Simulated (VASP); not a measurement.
# XPS shifts in TaAu4

Wanted: the chemical shifts that photoemission would resolve in TaAu4.

Calculated with VASP 6.6.1; PBEsol; plane waves and PAW (Au, Ta_pv), in the first sound run; inputs show where later runs differ.

## Step 1: Starting point

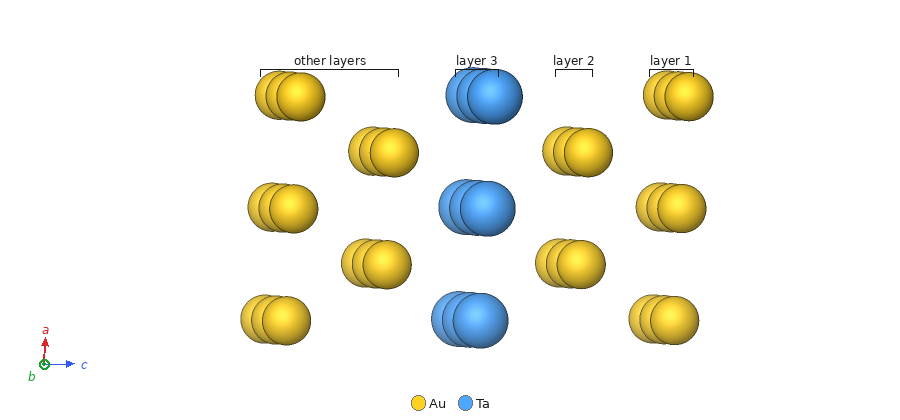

The starting structure, seen from the side, with the c axis across the page (gold yellow, tantalum blue). Some periodic images of atoms are drawn too.

The cell holds 20 atoms: 16 Au and 4 Ta. Its edges and angles: a = 6.620 Å, b = 5.733 Å, c = 23.362 Å, α = 90.0°, β = 90.0°, γ = 54.7°. It derives from Ta. Overlayer: added Au, how two layers, both faces. Regions: layer 1, 4 atoms (4 Au); layer 2, 4 atoms (4 Au); layer 3, 4 atoms (4 Ta); other layers, 8 atoms (8 Au). Vacuum lies along c.

## Step 2: Relaxation

The free atoms are relaxed first inside the given cell, which is kept (ISIF = 0), since local probes depend on the positions.

INCAR reads:

```
SYSTEM = TaAu4
PREC = Normal
ENCUT = 330
EDIFF = 1E-05
NELM = 100
ISMEAR = 0
SIGMA = 0.1
LREAL = Auto
ALGO = Fast
GGA = PS
NBANDS = 136
LASPH = .TRUE.
LWAVE = .FALSE.
LCHARG = .FALSE.
KPAR = 2
NCORE = 4
IBRION = 2
NSW = 50
ISIF = 0
EDIFFG = -0.05
```

POSCAR reads:

```
TaAu4
1.0
    6.6200000000      0.0000000000      0.0000000000
    3.3100000000      4.6810468915      0.0000000000
    0.0000000000      0.0000000000     23.3620937829
Au Ta
16 4
Selective dynamics
Direct
    0.0000000000      0.0000000000      0.7003693220  T T T
    0.5000000000      0.0000000000      0.7003693220  T T T
    0.0000000000      0.5000000000      0.7003693220  T T T
    0.5000000000      0.5000000000      0.7003693220  T T T
    0.7500000000      0.5000000000      0.6001846610  T T T
    0.2500000000      0.5000000000      0.6001846610  T T T
    0.7500000000      0.0000000000      0.6001846610  T T T
    0.2500000000      0.0000000000      0.6001846610  T T T
    0.7500000000      0.5000000000      0.3998153390  T T T
    0.2500000000      0.5000000000      0.3998153390  T T T
    0.7500000000      0.0000000000      0.3998153390  T T T
    0.2500000000      0.0000000000      0.3998153390  T T T
    0.0000000000      0.0000000000      0.2996306780  T T T
    0.5000000000      0.0000000000      0.2996306780  T T T
    0.0000000000      0.5000000000      0.2996306780  T T T
    0.5000000000      0.5000000000      0.2996306780  T T T
    0.0000000000      0.0000000000      0.5000000000  F F F
    0.5000000000      0.0000000000      0.5000000000  F F F
    0.0000000000      0.5000000000      0.5000000000  F F F
    0.5000000000      0.5000000000      0.5000000000  F F F
```

KPOINTS reads:

```
Automatic mesh
0
Gamma
4 4 1
0 0 0
```

Potentials, in the order of the species: Au and Ta_pv (PBE family, release 64).

Launch:

```bash
$ mpirun -np 8 vasp_std
```

What it wrote:

```text
[banner, memory and clock lines left out]
running    8 mpi-ranks, on    1 nodes
 distrk:  each k-point on    4 cores,    2 groups
 distr:  one band on    4 cores,    1 groups

 POSCAR found type information on POSCAR AuTa
 POSCAR found :  2 types and      20 ions
|                                                                             |
|               ----> ADVICE to this user running VASP <----                  |
|                                                                             |
|     You enforced a specific xc type in the INCAR file but a different       |
|     [... a line on the potential file left out ...]
|     I HOPE YOU KNOW WHAT YOU ARE DOING!                                     |
|                                                                             |

 LDA part: xc-table for (Slater+PW92), standard interpolation
 POSCAR, INCAR and KPOINTS ok, starting setup
 FFT: planning ... GRIDC
 FFT: planning ... GRID_SOFT
 FFT: planning ... GRID
 WAVECAR not read
 entering main loop
       N       E                     dE             d eps       ncg     rms          rms(c)
DAV:   1     0.124020567617E+04    0.12402E+04   -0.85901E+04  2128   0.102E+03
DAV:   2    -0.500277118195E+02   -0.12902E+04   -0.12296E+04  2144   0.276E+02
DAV:   3    -0.116927555449E+03   -0.66900E+02   -0.63533E+02  2208   0.561E+01
DAV:   4    -0.119229346068E+03   -0.23018E+01   -0.22696E+01  2464   0.991E+00
DAV:   5    -0.119288147230E+03   -0.58801E-01   -0.58718E-01  2232   0.158E+00    0.380E+01
RMM:   6    -0.113955480585E+03    0.53327E+01   -0.36760E+01  1917   0.150E+01    0.259E+01
RMM:   7    -0.114004460214E+03   -0.48980E-01   -0.13381E+01  1946   0.730E+00    0.154E+01
RMM:   8    -0.109156367172E+03    0.48481E+01   -0.85321E+00  1921   0.619E+00    0.851E+00
RMM:   9    -0.108450490715E+03    0.70588E+00   -0.11856E+00  1915   0.273E+00    0.282E+00
RMM:  10    -0.108263532394E+03    0.18696E+00   -0.31089E-01  1947   0.130E+00    0.129E+00
RMM:  11    -0.108258437346E+03    0.50950E-02   -0.54219E-02  1949   0.595E-01    0.458E-01
RMM:  12    -0.108257538851E+03    0.89849E-03   -0.11192E-02  1988   0.252E-01    0.208E-01
RMM:  13    -0.108257490635E+03    0.48216E-04   -0.23770E-03  1958   0.107E-01    0.826E-02
RMM:  14    -0.108257490376E+03    0.25874E-06   -0.78500E-04  1951   0.650E-02    0.428E-02
RMM:  15    -0.108257473807E+03    0.16569E-04   -0.20173E-04  1972   0.316E-02    0.272E-02
RMM:  16    -0.108257487223E+03   -0.13416E-04   -0.48667E-05  1429   0.127E-02    0.971E-03
RMM:  17    -0.108257489750E+03   -0.25274E-05   -0.12530E-05  1125   0.809E-03
   1 F= -.10825749E+03 E0= -.10822747E+03  d E =-.108257E+03
 curvature:   0.00 expect dE= 0.000E+00 dE for cont linesearch  0.000E+00
 trial: gam= 0.00000 g(F)=  0.125E+00 g(S)=  0.000E+00 ort = 0.000E+00 (trialstep = 0.100E+01)
 search vector abs. value=  0.125E+00
 bond charge predicted
       N       E                     dE             d eps       ncg     rms          rms(c)
DAV:   1    -0.108337540205E+03   -0.80053E-01   -0.38154E+01  2016   0.129E+01    0.713E-01
RMM:   2    -0.108366621797E+03   -0.29082E-01   -0.31568E-01  1917   0.178E+00    0.395E-01
RMM:   3    -0.108370008810E+03   -0.33870E-02   -0.45494E-02  1935   0.665E-01    0.321E-01
RMM:   4    -0.108369054236E+03    0.95457E-03   -0.10387E-02  1971   0.289E-01    0.193E-01
RMM:   5    -0.108368253192E+03    0.80104E-03   -0.29811E-03  1936   0.149E-01    0.951E-02
RMM:   6    -0.108368215224E+03    0.37968E-04   -0.10629E-03  1862   0.897E-02    0.267E-02
RMM:   7    -0.108368186694E+03    0.28530E-04   -0.17201E-04  1829   0.343E-02    0.142E-02
RMM:   8    -0.108368192080E+03   -0.53868E-05   -0.57972E-05  1637   0.170E-02
   2 F= -.10836819E+03 E0= -.10833748E+03  d E =-.110702E+00
[...]
3 F= -.10853082E+03 E0= -.10849758E+03  d E =-.273327E+00
[...]
4 F= -.10853649E+03 E0= -.10850224E+03  d E =-.278998E+00
[...]
5 F= -.10863566E+03 E0= -.10859765E+03  d E =-.991708E-01
[...]
6 F= -.10873714E+03 E0= -.10869366E+03  d E =-.200656E+00
[...]
7 F= -.10869445E+03 E0= -.10864865E+03  d E =-.157963E+00
[...]
8 F= -.10876263E+03 E0= -.10871695E+03  d E =-.226145E+00
 curvature:  -1.16 expect dE=-0.183E-02 dE for cont linesearch -0.117E-03
 ZBRENT: interpolating
 opt :   6.4937  next Energy=  -108.763104 (dE=-0.227E+00)
 bond charge predicted
       N       E                     dE             d eps       ncg     rms          rms(c)
DAV:   1    -0.108760804005E+03    0.18352E-02   -0.24040E+00  1936   0.307E+00    0.147E-01
RMM:   2    -0.108762773438E+03   -0.19694E-02   -0.19490E-02  1824   0.436E-01    0.115E-01
RMM:   3    -0.108763050508E+03   -0.27707E-03   -0.36827E-03  1901   0.182E-01    0.798E-02
RMM:   4    -0.108762985993E+03    0.64515E-04   -0.71187E-04  1853   0.781E-02    0.559E-02
RMM:   5    -0.108762960732E+03    0.25261E-04   -0.29850E-04  1809   0.468E-02    0.141E-02
RMM:   6    -0.108762960064E+03    0.66792E-06   -0.39650E-05  1432   0.181E-02
   9 F= -.10876296E+03 E0= -.10871711E+03  d E =-.226473E+00
 curvature:  -4.66 expect dE=-0.439E-02 dE for cont linesearch -0.250E-03
 trial: gam=-0.03586 g(F)=  0.941E-03 g(S)=  0.000E+00 ort =-0.236E-02 (trialstep = 0.265E+01)
 search vector abs. value=  0.124E-02
 reached required accuracy - stopping structural energy minimisation
```

The job ended after 6.3 min (8 MPI ranks of AMD EPYC 7R43, shared host; peak memory 1.6 GiB).

Lines that name or quote the potential files are left out of all logs, and their timing lines are given in words.

Parts of OUTCAR (step 2):

```text
ion  position               nearest neighbor table
   1  0.000  0.000  0.700-   3 2.87   3 2.87   4 2.87   4 2.87   8 2.87   7 2.87   2 3.31   2 3.31
                             5 3.31   6 3.31
   2  0.500  0.000  0.700-   4 2.87   3 2.87   4 2.87   3 2.87   8 2.87   7 2.87   1 3.31   1 3.31
                             6 3.31   5 3.31
   3  0.000  0.500  0.700-   1 2.87   1 2.87   2 2.87   2 2.87   6 2.87   5 2.87   4 3.31   4 3.31
                             7 3.31   8 3.31
   4  0.500  0.500  0.700-   2 2.87   1 2.87   2 2.87   1 2.87   6 2.87   5 2.87   3 3.31   3 3.31
                             8 3.31   7 3.31
   5  0.750  0.500  0.600-   7 2.87   7 2.87   8 2.87   8 2.87  20 2.87   4 2.87   3 2.87  19 2.87
                             6 3.31   6 3.31  18 3.31  17 3.31   1 3.31   2 3.31
   6  0.250  0.500  0.600-   8 2.87   7 2.87   8 2.87   7 2.87  20 2.87   4 2.87   3 2.87  19 2.87
                             5 3.31   5 3.31  17 3.31  18 3.31   2 3.31   1 3.31
   7  0.750  0.000  0.600-   5 2.87   5 2.87   6 2.87   6 2.87  18 2.87   2 2.87   1 2.87  17 2.87
                             8 3.31   8 3.31  20 3.31  19 3.31   3 3.31   4 3.31
   8  0.250  0.000  0.600-   6 2.87   5 2.87   6 2.87   5 2.87  18 2.87   2 2.87   1 2.87  17 2.87
                             7 3.31   7 3.31  19 3.31  20 3.31   4 3.31   3 3.31
   9  0.750  0.500  0.400-  11 2.87  11 2.87  12 2.87  12 2.87  20 2.87  15 2.87  16 2.87  19 2.87
                            10 3.31  10 3.31  13 3.31  17 3.31  14 3.31  18 3.31
  10  0.250  0.500  0.400-  12 2.87  11 2.87  12 2.87  11 2.87  20 2.87  15 2.87  16 2.87  19 2.87
                             9 3.31   9 3.31  14 3.31  18 3.31  13 3.31  17 3.31
  11  0.750  0.000  0.400-   9 2.87   9 2.87  10 2.87  10 2.87  18 2.87  13 2.87  14 2.87  17 2.87
                            12 3.31  12 3.31  15 3.31  19 3.31  16 3.31  20 3.31
  12  0.250  0.000  0.400-  10 2.87   9 2.87  10 2.87   9 2.87  18 2.87  13 2.87  14 2.87  17 2.87
                            11 3.31  11 3.31  16 3.31  20 3.31  15 3.31  19 3.31
  13  0.000  0.000  0.300-  15 2.87  15 2.87  16 2.87  16 2.87  11 2.87  12 2.87  14 3.31  14 3.31
                             9 3.31  10 3.31
  14  0.500  0.000  0.300-  16 2.87  15 2.87  16 2.87  15 2.87  11 2.87  12 2.87  13 3.31  13 3.31
                            10 3.31   9 3.31
  15  0.000  0.500  0.300-  13 2.87  13 2.87  14 2.87  14 2.87   9 2.87  10 2.87  16 3.31  16 3.31
                            11 3.31  12 3.31
  16  0.500  0.500  0.300-  14 2.87  13 2.87  14 2.87  13 2.87   9 2.87  10 2.87  15 3.31  15 3.31
                            12 3.31  11 3.31
  17  0.000  0.000  0.500-  19 2.87  19 2.87  20 2.87  20 2.87   7 2.87   8 2.87  11 2.87  12 2.87
                            18 3.31  18 3.31   5 3.31   9 3.31   6 3.31  10 3.31
  18  0.500  0.000  0.500-  20 2.87  19 2.87  20 2.87  19 2.87   7 2.87   8 2.87  11 2.87  12 2.87
                            17 3.31  17 3.31   6 3.31  10 3.31   5 3.31   9 3.31
  19  0.000  0.500  0.500-  17 2.87  17 2.87  18 2.87  18 2.87   5 2.87   6 2.87   9 2.87  10 2.87
                            20 3.31  20 3.31   7 3.31  11 3.31   8 3.31  12 3.31
  20  0.500  0.500  0.500-  18 2.87  17 2.87  18 2.87  17 2.87   5 2.87   6 2.87   9 2.87  10 2.87
                            19 3.31  19 3.31   8 3.31  12 3.31   7 3.31  11 3.31

  LATTYP: Found a base centered orthorhombic cell.
 ALAT       =     6.6200000000
 B/A-ratio  =     1.4142135624
 C/A-ratio  =     3.5290171877

 Subroutine GETGRP returns: Found  8 space group operations
 (whereof  8 operations were pure point group operations)

The static configuration has the point symmetry D_2h.

 Found      7 irreducible k-points:

   k-points           NKPTS =      7   k-points in BZ     NKDIM =      7   number of bands    NBANDS=    136

   dimension x,y,z NGX =    30 NGY =   28 NGZ =  108
   dimension x,y,z NGXF=    60 NGYF=   56 NGZF=  216

   ENCUT  =  330.0 eV  24.25 Ry    4.92 a.u.   9.81  8.49 34.60*2*pi/ulx,y,z

   NELECT =     220.0000    total number of electrons

 k-points in reciprocal lattice and weights: Automatic mesh
   0.00000000  0.00000000  0.00000000       0.062
   0.25000000  0.00000000  0.00000000       0.250
   0.50000000  0.00000000  0.00000000       0.125
   0.00000000  0.25000000  0.00000000       0.125
   0.50000000  0.25000000  0.00000000       0.125
  -0.25000000  0.25000000  0.00000000       0.250
   0.00000000  0.50000000  0.00000000       0.062

 average (electrostatic) potential at core
       1 -71.3488       2 -71.3488       3 -71.3488       4 -71.3488       5 -72.3215
       6 -72.3215       7 -72.3215       8 -72.3215       9 -72.3215      10 -72.3215
      11 -72.3215      12 -72.3215      13 -71.3488      14 -71.3488      15 -71.3488
      16 -71.3488      17 -41.2576      18 -41.2576      19 -41.2576      20 -41.2576

 E-fermi :   1.6177

 k-point     1 :       0.0000    0.0000    0.0000
  band No.  band energies     occupation
    ...
    106       0.8130      2.00000
    107       1.4240      1.99383
    108       1.4241      1.99381
    109       1.5971      1.22886
    110       1.6124      1.05943
    111       1.7173      0.15904
    112       1.7173      0.15900
    113       1.7853      0.01779
    114       1.7854      0.01771
    115       1.8347      0.00215
    ...

 k-point     2 :       0.2500    0.0000    0.0000
  band No.  band energies     occupation
    ...
    106       0.5853      2.00000
    107       0.6133      2.00000
    108       0.9962      2.00000
    109       1.4584      1.97569
    110       1.5843      1.36323
    111       1.6809      0.37107
    112       2.2927      0.00000
    113       2.3430      0.00000
    114       2.4139      0.00000
    115       2.4431      0.00000
    ...

 k-point     3 :       0.5000    0.0000    0.0000
  band No.  band energies     occupation
    ...
    106       0.7236      2.00000
    107       0.9359      2.00000
    108       0.9359      2.00000
    109       1.6433      0.71707
    110       1.6433      0.71707
    111       1.8197      0.00429
    112       1.8197      0.00429
    113       2.2471      0.00000
    114       2.2471      0.00000
    115       2.6982      0.00000
    ...

  energy-cutoff  :      330.00
  volume of cell :      723.96
      direct lattice vectors                 reciprocal lattice vectors
     6.620000000  0.000000000  0.000000000     0.151057402 -0.106813713  0.000000000
     3.310000000  4.681046892  0.000000000     0.000000000  0.213627426  0.000000000
     0.000000000  0.000000000 23.362093783     0.000000000  0.000000000  0.042804383

 POSITION                                       TOTAL-FORCE (eV/Angst)
 -----------------------------------------------------------------------------------
      0.00000      0.00000     16.15615        -0.000000     -0.000000      0.000637
      3.31000      0.00000     16.15615        -0.000000     -0.000000      0.000637
      8.27500      2.34052     16.15615        -0.000000      0.000000      0.000637
      4.96500      2.34052     16.15615         0.000000      0.000000      0.000637
      6.62000      2.34052     13.87343        -0.000000      0.000000      0.049374
      3.31000      2.34052     13.87343        -0.000000     -0.000000      0.049374
      4.96500      0.00000     13.87343         0.000000     -0.000000      0.049374
      1.65500      0.00000     13.87343        -0.000000      0.000000      0.049374
      6.62000      2.34052      9.48867         0.000000     -0.000000     -0.049374
      3.31000      2.34052      9.48867        -0.000000      0.000000     -0.049374
      4.96500      0.00000      9.48867         0.000000      0.000000     -0.049374
      1.65500      0.00000      9.48867         0.000000      0.000000     -0.049374
      6.62000      0.00000      7.20595        -0.000000      0.000000     -0.000637
      3.31000      0.00000      7.20595        -0.000000      0.000000     -0.000637
      1.65500      2.34052      7.20595         0.000000     -0.000000     -0.000637
      4.96500      2.34052      7.20595        -0.000000      0.000000     -0.000637
      0.00000      0.00000     11.68105         0.000000     -0.000000     -0.000000
      3.31000      0.00000     11.68105         0.000000     -0.000000     -0.000000
      1.65500      2.34052     11.68105         0.000000     -0.000000     -0.000000
      4.96500      2.34052     11.68105         0.000000     -0.000000     -0.000000
 -----------------------------------------------------------------------------------
    total drift:                                0.000000      0.000000     -0.000000

  FREE ENERGIE OF THE ION-ELECTRON SYSTEM (eV)
  ---------------------------------------------------
  free  energy   TOTEN  =      -108.7629600641 eV

  energy  without entropy=     -108.6712689614  energy(sigma->0) =     -108.71711451

 reached required accuracy - stopping structural energy minimisation

[... 3 further parts left out ...]
```

The PAW data sets were made with PBE, which is usual practice but a small mismatch for other functionals. The run keeps the 8 symmetry operations of its start, so it cannot find a distortion of lower symmetry.

The steps of the relaxation:

| step | energy less that of the first step (eV) | largest force (eV/Å) |
| --- | --- | --- |
| 1 | 0.0000 | 0.5220 |
| 2 | -0.1107 | 0.3642 |
| 3 | -0.2733 | 0.3576 |
| 4 | -0.2790 | 0.3764 |
| 5 | -0.3782 | 0.2954 |
| 6 | -0.4797 | 0.1483 |
| 7 | -0.4370 | 0.2491 |
| 8 | -0.5051 | 0.0566 |
| 9 | -0.5055 | 0.0494 |

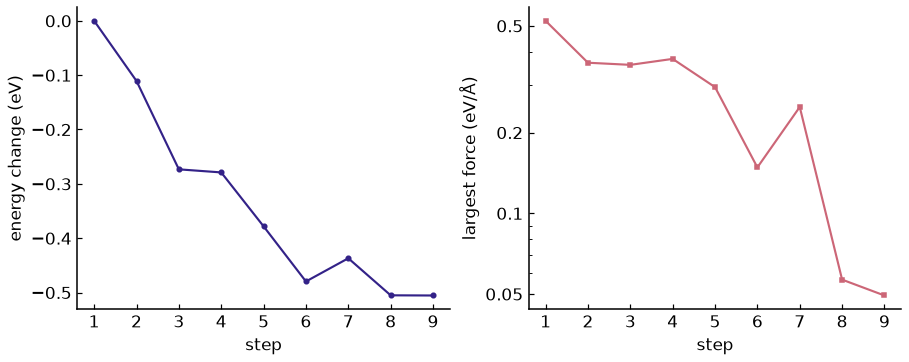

Energy and largest force along the relaxation.

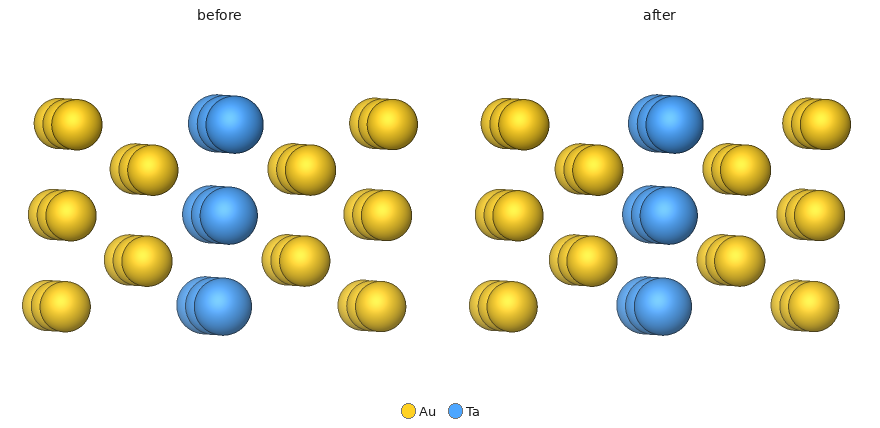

The structure before and after the relaxation, drawn at the same scale.

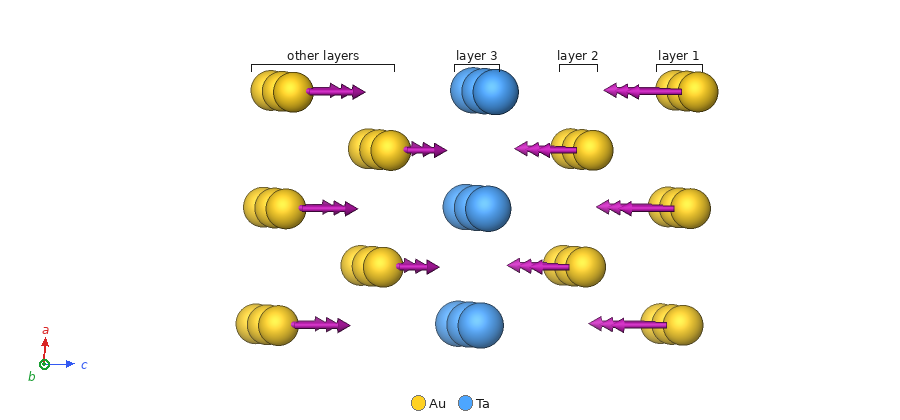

Displacements in the relaxation, exaggerated; the longest in the cell stands for 0.21 Å. Some periodic images of atoms are drawn too.

The atoms that moved most (Å):

| atom | dx | dy | dz | length |
| --- | --- | --- | --- | --- |
| Au16 | 0.000 | 0.000 | 0.206 | 0.206 |
| Au15 | 0.000 | 0.000 | 0.206 | 0.206 |
| Au14 | 0.000 | 0.000 | 0.206 | 0.206 |
| Au13 | 0.000 | 0.000 | 0.206 | 0.206 |
| Au1 | 0.000 | 0.000 | -0.206 | 0.206 |
| Au2 | 0.000 | 0.000 | -0.206 | 0.206 |
| Au3 | 0.000 | 0.000 | -0.206 | 0.206 |
| Au4 | 0.000 | 0.000 | -0.206 | 0.206 |

Final coordinates:

```cif
data_structure
_symmetry_space_group_name_H-M 'P 1'
_symmetry_Int_Tables_number 1
_cell_length_a 6.6200
_cell_length_b 5.7331
_cell_length_c 23.3621
_cell_angle_alpha 90.000
_cell_angle_beta 90.000
_cell_angle_gamma 54.736
_cell_volume 723.96
loop_
_atom_site_label
_atom_site_type_symbol
_atom_site_fract_x
_atom_site_fract_y
_atom_site_fract_z
_atom_site_occupancy
Au1 Au 0.00000 0.00000 0.69155 1
Au2 Au 0.50000 0.00000 0.69155 1
Au3 Au 0.00000 0.50000 0.69155 1
Au4 Au 0.50000 0.50000 0.69155 1
Au5 Au 0.75000 0.50000 0.59384 1
Au6 Au 0.25000 0.50000 0.59384 1
Au7 Au 0.75000 0.00000 0.59384 1
Au8 Au 0.25000 0.00000 0.59384 1
Au9 Au 0.75000 0.50000 0.40616 1
Au10 Au 0.25000 0.50000 0.40616 1
Au11 Au 0.75000 0.00000 0.40616 1
Au12 Au 0.25000 0.00000 0.40616 1
Au13 Au 0.00000 0.00000 0.30845 1
Au14 Au 0.50000 0.00000 0.30845 1
Au15 Au 0.00000 0.50000 0.30845 1
Au16 Au 0.50000 0.50000 0.30845 1
Ta17 Ta 0.00000 0.00000 0.50000 1
Ta18 Ta 0.50000 0.00000 0.50000 1
Ta19 Ta 0.00000 0.50000 0.50000 1
Ta20 Ta 0.50000 0.50000 0.50000 1
```

Numbers from this step:

| Property | Result |
| --- | --- |
| free energy (TOTEN) | -108.7630 eV |
| energy at zero smearing | -108.7171 eV |
| Fermi energy | 1.618 eV |

The forces on the free atoms are under 0.05 eV/Å.

(Continued in part 2 of 3.)

[Lines on the potential files, build, host, timing and source positions are cut from VASP's logs without a mark.]

[Logs are printed without paths, hosts, clocks, repeated set-up lines and the standing remarks that a program may print on its own settings, such as how far it seeks lower states.]

[Hosts, paths, dates, database ids (printed as entryN), source tags and the programs' standing remarks are cut or masked in the printed files.]
